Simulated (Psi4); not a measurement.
Single-point calculation of GeNH₃Cl

- system: GeNH₃Cl, multiplicity 2
- method: HF/def2-SVP, UHF (Psi4 1.11)

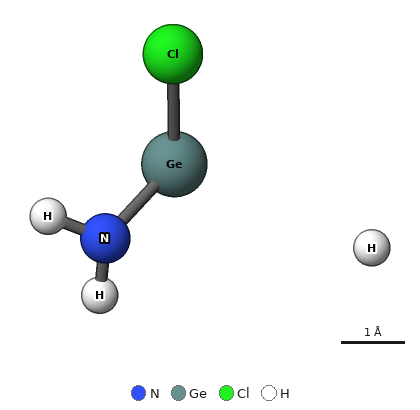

Fig. 1: The input geometry (ball-and-stick view, seen at a tilt). Sticks mark near contacts. Bond lengths as drawn: Cl–Ge 2.17 Å, Ge–N 1.84 Å and H–N 1.01 Å.

Input file (calc.inp):
```
memory 1.6 GB

molecule {
  0 2
  N     -1.607690    -1.026255    -1.377755
  Ge    -1.085990    -1.495155     0.318645
  Cl     0.081610    -3.301055     0.033845
  H     -2.145890    -0.172955    -1.450855
  H     -2.050090    -1.758455    -1.916655
  H      1.043200     0.969100     1.399300
  symmetry c1
}

set reference uhf

set reference uhf
set stability_analysis follow
set max_attempts 5
energy('scf/def2-SVP')
set stability_analysis none
set guess read
set guess_mix false

e, wfn = energy('scf/def2-SVP', return_wfn=True)
```

Run as:
```bash
psi4 -i calc.inp -o calc.out -n 1
```

Output:
```
Psi4 1.11 release

   => Loading Basis Set <=

    Name: DEF2-SVP
    Role: ORBITAL
    Keyword: BASIS

         ---------------------------------------------------------
                                   SCF
                              UHF Reference
                        1 Threads,   1525 MiB Core
         ---------------------------------------------------------

  ==> Geometry <==

    Molecular point group: c1
    Full point group: C1

    Geometry (in Angstrom), charge = 0, multiplicity = 2:

       Center              X                  Y                   Z               Mass
    ------------   -----------------  -----------------  -----------------  -----------------
         N           -0.788783508147     0.890079530514    -1.405247153834    14.003074004430
         GE          -0.267083508147     0.421179530514     0.291152846166    73.921177761000
         CL           0.900516491853    -1.384720469486     0.006352846166    34.968852682000
         H           -1.326983508147     1.743379530514    -1.478347153834     1.007825032230
         H           -1.231183508147     0.157879530514    -1.944147153834     1.007825032230
         H            1.862106491853     2.885434530514     1.371807846166     1.007825032230

  Running in c1 symmetry.

  Rotational constants: A =      0.33276  B =      0.11155  C =      0.09081 [cm^-1]
  Rotational constants: A =   9975.78582  B =   3344.31105  C =   2722.45469 [MHz]
  Nuclear repulsion =  251.547614266539995

  Charge       = 0
  Multiplicity = 2
  Electrons    = 59
  Nalpha       = 30
  Nbeta        = 29

  ==> Algorithm <==

  SCF Algorithm Type is DF.
  DIIS enabled.
  MOM disabled.
  Fractional occupation disabled.
  Guess Type is SAD.
  Energy threshold   = 1.00e-06
  Density threshold  = 1.00e-06
  Integral threshold = 1.00e-12

  ==> Primary Basis <==

  Basis Set: DEF2-SVP
    Blend: DEF2-SVP
    Number of shells: 35
    Number of basis functions: 79
    Number of Cartesian functions: 84
    Spherical Harmonics?: true
    Max angular momentum: 2

   => Loading Basis Set <=

    Name: (DEF2-SVP AUX)
    Role: JKFIT
    Keyword: DF_BASIS_SCF

  ==> Integral Setup <==

  DFHelper Memory: AOs need 0.027 GiB; user supplied 1.118 GiB.
  SCF_SUBTYPE=INCORE selected. In-core MEM_DF algorithm will be used.
  Using in-core AOs.

  ==> MemDFJK: Density-Fitted J/K Matrices <==

    J tasked:                   Yes
    K tasked:                   Yes
    wK tasked:                   No
    Memory [MiB]:              1144
    Algorithm:                 Core
    Schwarz Cutoff:           1E-12
    Mask sparsity (%):       3.4930
    Fitting Condition:        1E-10

   => Auxiliary Basis Set <=

  Basis Set: (DEF2-SVP AUX)
    Blend: DEF2-UNIVERSAL-JKFIT
    Number of shells: 141
    Number of basis functions: 525
    Number of Cartesian functions: 679
    Spherical Harmonics?: true
    Max angular momentum: 5

  Minimum eigenvalue in the overlap matrix is 2.0396816261E-02.
  Reciprocal condition number of the overlap matrix is 4.4698026407E-03.
    Using symmetric orthogonalization.

  ==> Pre-Iterations <==

  SCF Guess: Superposition of Atomic Densities via on-the-fly atomic UHF (no occupation information).

   -------------------------
    Irrep   Nso     Nmo
   -------------------------
     A         79      79
   -------------------------
    Total      79      79
   -------------------------

  ==> Iterations <==

                           Total Energy        Delta E     RMS |[F,P]|

   @DF-UHF iter SAD: -2585.79103030562601   -2.58579e+03   0.00000e+00
   @DF-UHF iter   1: -2589.10824565357507   -3.31722e+00   2.66154e-02 DIIS/ADIIS
   @DF-UHF iter   2: -2589.60707126613306   -4.98826e-01   2.37926e-02 DIIS/ADIIS
   @DF-UHF iter   3: -2590.47648588176298   -8.69415e-01   1.42609e-03 DIIS/ADIIS
   @DF-UHF iter   4: -2590.53163416121834   -5.51483e-02   1.23888e-03 DIIS/ADIIS
   @DF-UHF iter   5: -2590.55978130674112   -2.81471e-02   8.79480e-04 DIIS/ADIIS
   @DF-UHF iter   6: -2590.57670875143231   -1.69274e-02   1.77064e-04 DIIS/ADIIS
   @DF-UHF iter   7: -2590.57687843941176   -1.69688e-04   8.67461e-05 DIIS
   @DF-UHF iter   8: -2590.57693753028298   -5.90909e-05   4.52505e-05 DIIS
   @DF-UHF iter   9: -2590.57697062096167   -3.30907e-05   1.66212e-05 DIIS
   @DF-UHF iter  10: -2590.57697599651920   -5.37556e-06   9.59719e-06 DIIS
   @DF-UHF iter  11: -2590.57697802041139   -2.02389e-06   4.02015e-06 DIIS
   @DF-UHF iter  12: -2590.57697837418254   -3.53771e-07   1.52546e-06 DIIS
   @DF-UHF iter  13: -2590.57697841584877   -4.16662e-08   6.16553e-07 DIIS
  Energy and wave function converged.

    Wavefunction stable under totally symmetric rotations.
    Lowest totally symmetric eigenvalue: 0.019472
    Lowest UHF->UHF stability eigenvalues:
       A 0.019472

    Stability analysis over.

  ==> Post-Iterations <==

   @Spin Contamination Metric:   1.604868869E-02
   @S^2 Expected:                7.500000000E-01
   @S^2 Observed:                7.660486887E-01
   @S   Expected:                5.000000000E-01
   @S   Observed:                5.000000000E-01

    Orbital Energies [Eh]
    ---------------------

    Alpha Occupied:

       1A   -405.228197     2A   -104.766730     3A    -52.154889
       4A    -46.255604     5A    -46.254672     6A    -46.253591
       7A    -15.560315     8A    -10.530563     9A     -8.004933
      10A     -8.002671    11A     -8.002320    12A     -7.213396
      13A     -5.190942    14A     -5.188326    15A     -5.183918
      16A     -1.666176    17A     -1.664029    18A     -1.661121
      19A     -1.659142    20A     -1.655180    21A     -1.130851
      22A     -1.062775    23A     -0.675377    24A     -0.663604
      25A     -0.526332    26A     -0.502931    27A     -0.467962
      28A     -0.452927    29A     -0.435038    30A     -0.342895

    Alpha Virtual:

      31A      0.045075    32A      0.142664    33A      0.167514
      34A      0.245716    35A      0.247441    36A      0.288393
      37A      0.482041    38A      0.494505    39A      0.523602
      40A      0.551601    41A      0.573222    42A      0.594598
      43A      0.636970    44A      0.682643    45A      0.792895
      46A      0.840866    47A      0.895982    48A      0.906807
      49A      1.039594    50A      1.056648    51A      1.064440
      52A      1.071682    53A      1.088709    54A      1.119794
      55A      1.168281    56A      1.205445    57A      1.250556
      58A      1.252711    59A      1.276510    60A      1.569914
      61A      1.583267    62A      1.596750    63A      1.605051
      64A      1.629211    65A      1.787846    66A      1.983711
      67A      2.080455    68A      2.424231    69A      2.431914
      70A      2.693854    71A      2.765361    72A      2.777470
      73A      2.825314    74A      2.873573    75A      2.931761
      76A      3.049488    77A      3.118084    78A      3.460344
      79A      3.693651

    Beta Occupied:

       1A   -405.228170     2A   -104.766668     3A    -52.154829
       4A    -46.255667     5A    -46.254642     6A    -46.253558
       7A    -15.559530     8A    -10.530494     9A     -8.004654
      10A     -8.002698    11A     -8.002260    12A     -7.213275
      13A     -5.191084    14A     -5.188302    15A     -5.183784
      16A     -1.666164    17A     -1.664055    18A     -1.661063
      19A     -1.659111    20A     -1.655138    21A     -1.128841
      22A     -1.062156    23A     -0.675273    24A     -0.663924
      25A     -0.524848    26A     -0.464628    27A     -0.453911
      28A     -0.430823    29A     -0.344229

    Beta Virtual:

      30A      0.028651    31A      0.089230    32A      0.143380
      33A      0.167698    34A      0.246004    35A      0.248054
      36A      0.296598    37A      0.484280    38A      0.511663
      39A      0.525886    40A      0.549865    41A      0.574028
      42A      0.601109    43A      0.669627    44A      0.791842
      45A      0.800817    46A      0.841212    47A      0.896412
      48A      0.907077    49A      1.042201    50A      1.056932
      51A      1.065701    52A      1.071668    53A      1.089021
      54A      1.120010    55A      1.168992    56A      1.206758
      57A      1.250973    58A      1.253116    59A      1.277342
      60A      1.578919    61A      1.586681    62A      1.726201
      63A      1.727322    64A      1.748807    65A      1.790381
      66A      1.983412    67A      2.080630    68A      2.424154
      69A      2.433908    70A      2.694220    71A      2.765649
      72A      2.777763    73A      2.825560    74A      2.873495
      75A      2.933613    76A      3.049926    77A      3.118960
      78A      3.461076    79A      3.693802

    Final Occupation by Irrep:
              A
    DOCC [    29 ]
    SOCC [     1 ]
    NA   [    30 ]
    NB   [    29 ]

  @DF-UHF Final Energy: -2590.57697841584877

   => Energetics <=

    Nuclear Repulsion Energy =            251.5476142665399948
    One-Electron Energy =               -4108.0481861846637912
    Two-Electron Energy =                1265.9235935022747981
    Total Energy =                      -2590.5769784158487710

  UHF NO Occupations:
  HONO-2 :   28  A 1.9999272
  HONO-1 :   29  A 1.9920521
  HONO-0 :   30  A 1.0000000
  LUNO+0 :   31  A 0.0079479
  LUNO+1 :   32  A 0.0000728
  LUNO+2 :   33  A 0.0000187
  LUNO+3 :   34  A 0.0000102

Computation Completed

Properties will be evaluated at   0.000000,   0.000000,   0.000000 [a0]

Properties computed using the SCF density matrix

 Multipole Moments:

 ------------------------------------------------------------------------------------
     Multipole            Electronic (a.u.)      Nuclear  (a.u.)        Total (a.u.)
 ------------------------------------------------------------------------------------

 L = 1.  Multiply by 2.5417464519 to convert [e a0] to [Debye]
 Dipole X            :         -2.0095797            1.0290750           -0.9805048
 Dipole Y            :         -1.2242416            1.8042109            0.5799693
 Dipole Z            :          4.4082059           -4.6535018           -0.2452958
 Magnitude           :                                                    1.1653000

 ------------------------------------------------------------------------------------

	total time  =          2 seconds =       0.03 minutes

   => Loading Basis Set <=

    Name: DEF2-SVP
    Role: ORBITAL
    Keyword: BASIS

         ---------------------------------------------------------
                                   SCF
                              UHF Reference
                        1 Threads,   1525 MiB Core
         ---------------------------------------------------------

  ==> Geometry <==

    Molecular point group: c1
    Full point group: C1

    Geometry (in Angstrom), charge = 0, multiplicity = 2:

       Center              X                  Y                   Z               Mass
    ------------   -----------------  -----------------  -----------------  -----------------
         N           -0.788783508147     0.890079530514    -1.405247153834    14.003074004430
         GE          -0.267083508147     0.421179530514     0.291152846166    73.921177761000
         CL           0.900516491853    -1.384720469486     0.006352846166    34.968852682000
         H           -1.326983508147     1.743379530514    -1.478347153834     1.007825032230
         H           -1.231183508147     0.157879530514    -1.944147153834     1.007825032230
         H            1.862106491853     2.885434530514     1.371807846166     1.007825032230

  Running in c1 symmetry.

  Rotational constants: A =      0.33276  B =      0.11155  C =      0.09081 [cm^-1]
  Rotational constants: A =   9975.78582  B =   3344.31105  C =   2722.45469 [MHz]
  Nuclear repulsion =  251.547614266539995

  Charge       = 0
  Multiplicity = 2
  Electrons    = 59
  Nalpha       = 30
  Nbeta        = 29

  ==> Algorithm <==

  SCF Algorithm Type is DF.
  DIIS enabled.
  MOM disabled.
  Fractional occupation disabled.
  Guess Type is READ.
  Energy threshold   = 1.00e-06
  Density threshold  = 1.00e-06
  Integral threshold = 1.00e-12

  ==> Primary Basis <==

  Basis Set: DEF2-SVP
    Blend: DEF2-SVP
    Number of shells: 35
    Number of basis functions: 79
    Number of Cartesian functions: 84
    Spherical Harmonics?: true
    Max angular momentum: 2

   => Loading Basis Set <=

    Name: (DEF2-SVP AUX)
    Role: JKFIT
    Keyword: DF_BASIS_SCF

   => Loading Basis Set <=

    Name: DEF2-SVP
    Role: ORBITAL
    Keyword: BASIS

  Reading orbitals from file scr/calc.default.10091.180.npy, no projection.

  ==> Integral Setup <==

  DFHelper Memory: AOs need 0.027 GiB; user supplied 1.118 GiB.
  SCF_SUBTYPE=INCORE selected. In-core MEM_DF algorithm will be used.
  Using in-core AOs.

  ==> MemDFJK: Density-Fitted J/K Matrices <==

    J tasked:                   Yes
    K tasked:                   Yes
    wK tasked:                   No
    Memory [MiB]:              1144
    Algorithm:                 Core
    Schwarz Cutoff:           1E-12
    Mask sparsity (%):       3.4930
    Fitting Condition:        1E-10

   => Auxiliary Basis Set <=

  Basis Set: (DEF2-SVP AUX)
    Blend: DEF2-UNIVERSAL-JKFIT
    Number of shells: 141
    Number of basis functions: 525
    Number of Cartesian functions: 679
    Spherical Harmonics?: true
    Max angular momentum: 5

  Minimum eigenvalue in the overlap matrix is 2.0396816261E-02.
  Reciprocal condition number of the overlap matrix is 4.4698026407E-03.
    Using symmetric orthogonalization.

  ==> Pre-Iterations <==

  SCF Guess: Orbitals guess was supplied from a previous computation.

   -------------------------------------------------------
    Irrep   Nso     Nmo     Nalpha   Nbeta   Ndocc  Nsocc
   -------------------------------------------------------
     A         79      79      30      29      29       1
   -------------------------------------------------------
    Total      79      79      30      29      29       1
   -------------------------------------------------------

  ==> Iterations <==

                           Total Energy        Delta E     RMS |[F,P]|

   @DF-UHF iter   0: -2590.57697841915842   -2.59058e+03   3.11464e-07
   @DF-UHF iter   1: -2590.57697842053130   -1.37288e-09   2.24451e-07 DIIS
  Energy and wave function converged.

  ==> Post-Iterations <==

   @Spin Contamination Metric:   1.603701628E-02
   @S^2 Expected:                7.500000000E-01
   @S^2 Observed:                7.660370163E-01
   @S   Expected:                5.000000000E-01
   @S   Observed:                5.000000000E-01

    Orbital Energies [Eh]
    ---------------------

    Alpha Occupied:

       1A   -405.228196     2A   -104.766723     3A    -52.154887
       4A    -46.255603     5A    -46.254670     6A    -46.253589
       7A    -15.560315     8A    -10.530557     9A     -8.004927
      10A     -8.002665    11A     -8.002314    12A     -7.213393
      13A     -5.190939    14A     -5.188324    15A     -5.183916
      16A     -1.666173    17A     -1.664026    18A     -1.661118
      19A     -1.659140    20A     -1.655178    21A     -1.130849
      22A     -1.062774    23A     -0.675375    24A     -0.663604
      25A     -0.526331    26A     -0.502925    27A     -0.467960
      28A     -0.452927    29A     -0.435037    30A     -0.342893

    Alpha Virtual:

      31A      0.045075    32A      0.142665    33A      0.167514
      34A      0.245716    35A      0.247442    36A      0.288394
      37A      0.482044    38A      0.494507    39A      0.523603
      40A      0.551603    41A      0.573222    42A      0.594598
      43A      0.636972    44A      0.682646    45A      0.792894
      46A      0.840867    47A      0.895981    48A      0.906807
      49A      1.039595    50A      1.056649    51A      1.064441
      52A      1.071683    53A      1.088710    54A      1.119794
      55A      1.168282    56A      1.205446    57A      1.250557
      58A      1.252713    59A      1.276511    60A      1.569916
      61A      1.583266    62A      1.596753    63A      1.605053
      64A      1.629213    65A      1.787845    66A      1.983709
      67A      2.080453    68A      2.424230    69A      2.431914
      70A      2.693856    71A      2.765364    72A      2.777472
      73A      2.825317    74A      2.873575    75A      2.931761
      76A      3.049488    77A      3.118085    78A      3.460344
      79A      3.693651

    Beta Occupied:

       1A   -405.228168     2A   -104.766659     3A    -52.154828
       4A    -46.255665     5A    -46.254640     6A    -46.253556
       7A    -15.559534     8A    -10.530487     9A     -8.004647
      10A     -8.002690    11A     -8.002254    12A     -7.213272
      13A     -5.191081    14A     -5.188300    15A     -5.183781
      16A     -1.666162    17A     -1.664053    18A     -1.661060
      19A     -1.659108    20A     -1.655135    21A     -1.128846
      22A     -1.062152    23A     -0.675274    24A     -0.663927
      25A     -0.524847    26A     -0.464626    27A     -0.453907
      28A     -0.430822    29A     -0.344226

    Beta Virtual:

      30A      0.028651    31A      0.089230    32A      0.143381
      33A      0.167698    34A      0.246003    35A      0.248053
      36A      0.296598    37A      0.484280    38A      0.511664
      39A      0.525887    40A      0.549866    41A      0.574031
      42A      0.601112    43A      0.669627    44A      0.791842
      45A      0.800817    46A      0.841214    47A      0.896413
      48A      0.907077    49A      1.042201    50A      1.056935
      51A      1.065703    52A      1.071670    53A      1.089024
      54A      1.120011    55A      1.168994    56A      1.206757
      57A      1.250977    58A      1.253117    59A      1.277344
      60A      1.578922    61A      1.586680    62A      1.726202
      63A      1.727323    64A      1.748809    65A      1.790380
      66A      1.983412    67A      2.080630    68A      2.424152
      69A      2.433906    70A      2.694220    71A      2.765651
      72A      2.777766    73A      2.825562    74A      2.873497
      75A      2.933610    76A      3.049924    77A      3.118959
      78A      3.461073    79A      3.693799

    Final Occupation by Irrep:
              A
    DOCC [    29 ]
    SOCC [     1 ]
    NA   [    30 ]
    NB   [    29 ]

  @DF-UHF Final Energy: -2590.57697842053130

   => Energetics <=

    Nuclear Repulsion Energy =            251.5476142665399948
    One-Electron Energy =               -4108.0481488061604978
    Two-Electron Energy =                1265.9235561190889712
    Total Energy =                      -2590.5769784205313044

  UHF NO Occupations:
  HONO-2 :   28  A 1.9999273
  HONO-1 :   29  A 1.9920579
  HONO-0 :   30  A 1.0000000
  LUNO+0 :   31  A 0.0079421
  LUNO+1 :   32  A 0.0000727
  LUNO+2 :   33  A 0.0000187
  LUNO+3 :   34  A 0.0000102

Computation Completed

Properties will be evaluated at   0.000000,   0.000000,   0.000000 [a0]

Properties computed using the SCF density matrix

 Multipole Moments:

 ------------------------------------------------------------------------------------
     Multipole            Electronic (a.u.)      Nuclear  (a.u.)        Total (a.u.)
 ------------------------------------------------------------------------------------

 L = 1.  Multiply by 2.5417464519 to convert [e a0] to [Debye]
 Dipole X            :         -2.0096014            1.0290750           -0.9805264
 Dipole Y            :         -1.2242613            1.8042109            0.5799496
 Dipole Z            :          4.4081954           -4.6535018           -0.2453064
 Magnitude           :                                                    1.1653106

 ------------------------------------------------------------------------------------

	total time  =          0 seconds =       0.00 minutes

    Psi4 run time: 0:00:02.08
```

Summary:

| quantity | value |
| --- | --- |
| outcome | converged |
| total energy | −2590.576978 hartree |
| basis functions | 79 |
| ⟨S²⟩ | 0.766 |
| dipole moment | 2.96 D |
| hardware | 1 thread of AMD EPYC (Zen 5), 32 GiB of memory available, shared host |
| wall time | 2.6 s |
| peak memory | 0.24 GiB |
